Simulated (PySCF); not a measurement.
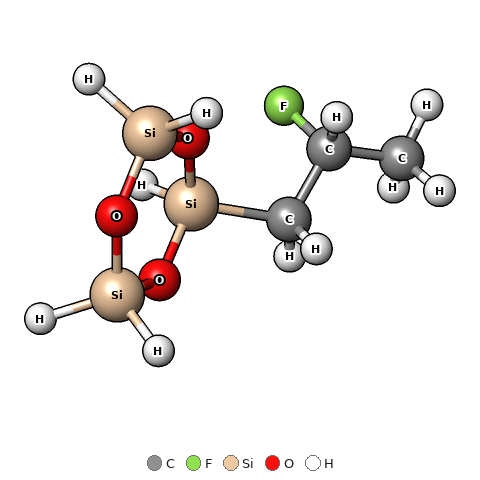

Geometry used (C₃H₁₁FO₃Si₃, SMILES C[C@@H](F)C[SiH]1O[SiH2]O[SiH2]O1).

Simulated rotational absorption lines between 18 and 26 GHz at 5 K: rigid rotor with the equilibrium constants and dipole of one optimised conformer (PBE0-D3(BJ)/def2-SVP, PySCF), commonest isotopes; no centrifugal distortion, hyperfine structure, internal rotation or nuclear-spin weights; lines within 1 MHz of each other are summed. Lines of different type are drawn apart.

**What are the rotational constants, and what kind of rotor is it?**

Rotational constants A, B, C = 1.701, 0.4665, 0.4051 GHz; Ray's κ = −0.91, a near-prolate asymmetric top.

**Which dipole components drive the lines?**

|μa|, |μb|, |μc| = 0.64, 0.77, 1.71 D; c-type lines carry 75 % of the intensity in this range.

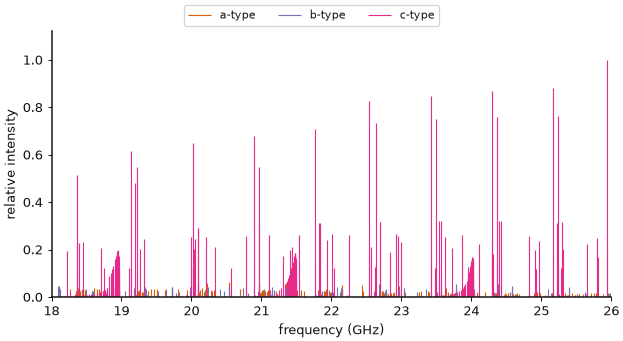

Known limits of this run: coarse grid, loose stop and no frequency check, small forces are noise and the end may be a saddle.

Time and hardware: the PBE0-D3(BJ)/def2-SVP geometry optimisation behind this (21 atoms in its input) needed 3.7 min (wall time) on one thread of AMD EPYC 9R14, with a peak memory of 0.97 GiB. The host was shared, so the time is rough.
